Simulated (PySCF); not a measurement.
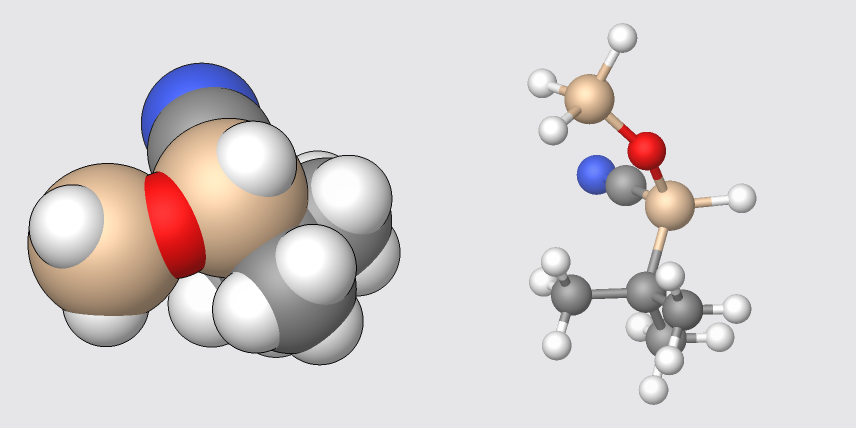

The same structure drawn twice, from different directions. Colours: carbon grey, silicon light orange, nitrogen blue, oxygen red, hydrogen white.

The geometry was computed by an optimisation with PBE0-D3(BJ)/def2-SVP. No frequency run is at hand to confirm it as a minimum.

> Count the atoms of each element.

C5H13NOSi2, 22 atoms: 5 carbon, 13 hydrogen, 1 nitrogen, 1 oxygen and 2 silicon.

> Which point group does it belong to?

C1.

> Describe its rings.

It has no ring.

> Give a SMILES string for it.

CC(C)(C)[Si@@H](C#N)O[SiH3]

Time and hardware: the PBE0-D3(BJ)/def2-SVP geometry optimisation behind this (22 atoms in its input) took 6.4 min (wall time) on one thread of AMD EPYC 9R14, with a peak memory of 0.9 GiB. The host was shared with other jobs.
